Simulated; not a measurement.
# Layer-resolved density of states of TiGe₂N₄ monolayer

The density of states of TiGe₂N₄ monolayer, projected onto the atoms of each layer (PBE-D3(BJ), 54 × 54 k-points in the plane). Symbols along the top name the layers, the dashed line is the valence edge. The brightest or darkest 1 % of values share one colour.

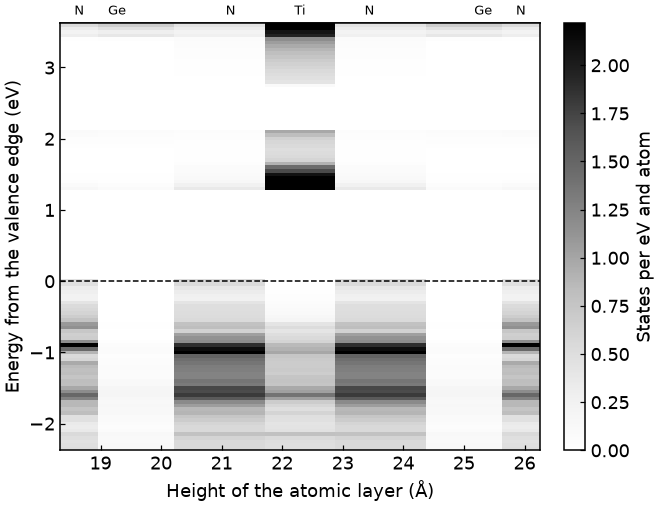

On this mesh of k-points the gap is 1.30 eV, and no layer has states in it. In the top 1 eV of the valence band the N layers at 21.1 and 23.4 Å have the most states per atom (0.82 per eV), in the lowest 1 eV of the conduction band the Ti layer at 22.3 Å (1.61). The sheet is a model: the run doesn't tell whether it can be made.

Values given without a source come from calculations.

The run (SCF, bands and DOS, PBE-D3(BJ), TiGe2N4, 7 atoms, k-mesh 54×54×1, cutoff 420 eV) took 3.4 min on 4 threads of Arm Neoverse V1, shared host.
